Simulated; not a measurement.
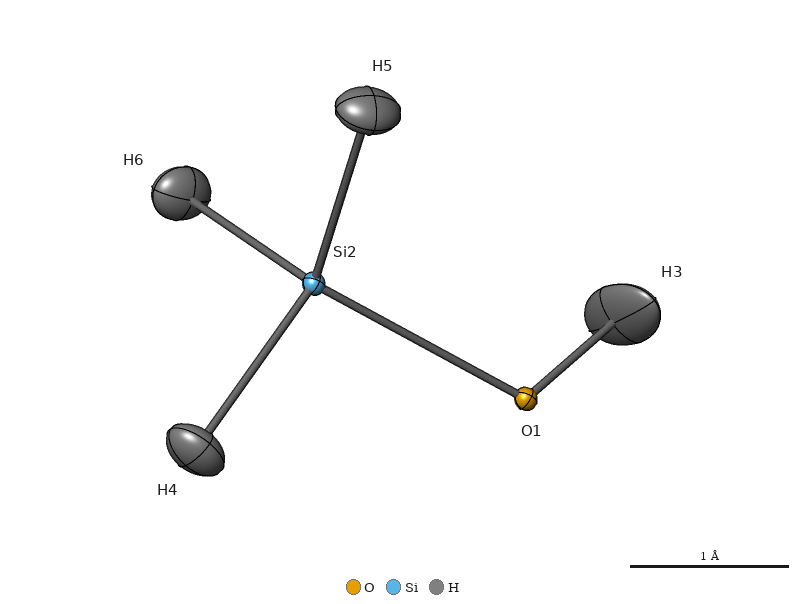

Displacement ellipsoids at the 50 % level, from the internal vibrations of the free molecule (harmonic, no overall translation or rotation; no half-axis is drawn under 0.075 Å). Vibrations computed with RKS PBE0-D4/def2-TZVP. Temperature: 0 K (zero-point motion alone).

Which atom moves most?

Answer. H3, with U_eq = 0.0309 Å².

Does H3 move more along its bond or across it?

Answer. Across it: the root-mean-square amplitude is 0.065 Å along the bond and up to 0.264 Å across, since bending and torsion are softer than stretching.

Give the displacement parameters, one line for each set of equivalent atoms.

| atom | U_eq (Å²) | rms amplitudes (Å) |
| --- | --- | --- |
| O1 | 0.00047 | 0.012, 0.021, 0.028 |
| Si2 | 0.00016 | 0.011, 0.011, 0.016 |
| H3 | 0.0309 | 0.065, 0.138, 0.264 |
| H4 | 0.0133 | 0.085, 0.118, 0.137 |
| H5, H6 | 0.0135 | 0.086, 0.115, 0.140 |

Cost: the PBE0-D4/def2-TZVP vibrational analysis behind this (6 atoms in its input) took 11 s on 4 threads of AMD EPYC 7R13. Launch command: `dft run in.yaml --threads 4 --pin off --events-out ev --progress --plain --max-ram 66560MiB --backend cpu`. The host was shared with other jobs. The program was a development build.
